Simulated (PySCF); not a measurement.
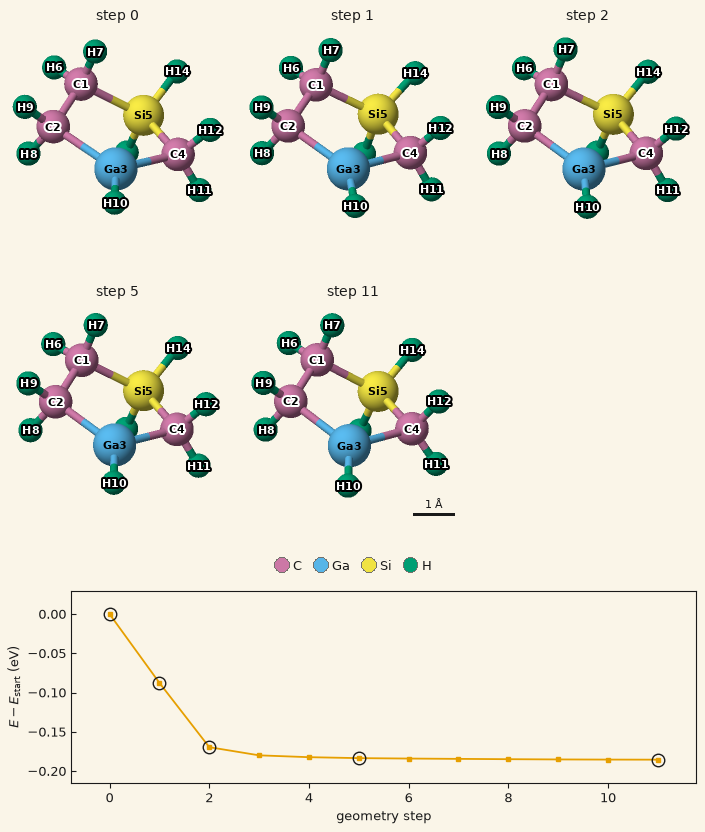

Frames of a relaxation of C$_{3}$H$_{9}$GaSi, marked on the history of the run. The picture is a ball-and-stick view, seen from a free direction.

The start comes from GFN2-xTB. Its atoms were then displaced at random by about 0.01 Å.

Computed with PySCF, PBE0-D3(BJ)/def2-SVP geometry optimisation, gas phase. 

What happens along the run?

The largest move after the best rigid fit is that of an H atom, 0.26 Å. Largest moves by element: H 0.26 Å, C 0.08 Å, Ga 0.05 Å, Si 0.01 Å. Among the contacts that change: C–Ga 2.068 → 1.990 Å, C–H 1.053 → 1.104 Å, H–Si 1.460 → 1.501 Å, Ga–H 1.609 → 1.570 Å. Bond angles that change, for instance: Ga–C–H 110.4° → 105.6°, Ga–C–H 112.3° → 107.9°, Si–C–H 112.5° → 115.7°. After 11 geometry steps the energy has fallen by 0.185 eV. The run took 66 s on 1 thread of Intel(R) Xeon(R) 6975P-C (shared host). From step 0 to 1: an H atom moves most (0.24 Å), energy −0.088 eV. From step 1 to 2: an H atom moves most (0.09 Å), energy −0.082 eV. From step 2 to 5: an H atom moves most (0.09 Å), energy −0.014 eV. From step 5 to 11: an H atom moves most (0.09 Å), energy −0.002 eV.

| step | E − E(0), eV |
| --- | --- |
| 0 | 0.0000 |
| 1 | -0.0876 |
| 2 | -0.1695 |
| 3 | -0.1799 |
| 4 | -0.1822 |
| 5 | -0.1835 |
| 6 | -0.1840 |
| 7 | -0.1844 |
| 8 | -0.1848 |
| 9 | -0.1851 |
| 10 | -0.1853 |
| 11 | -0.1854 |
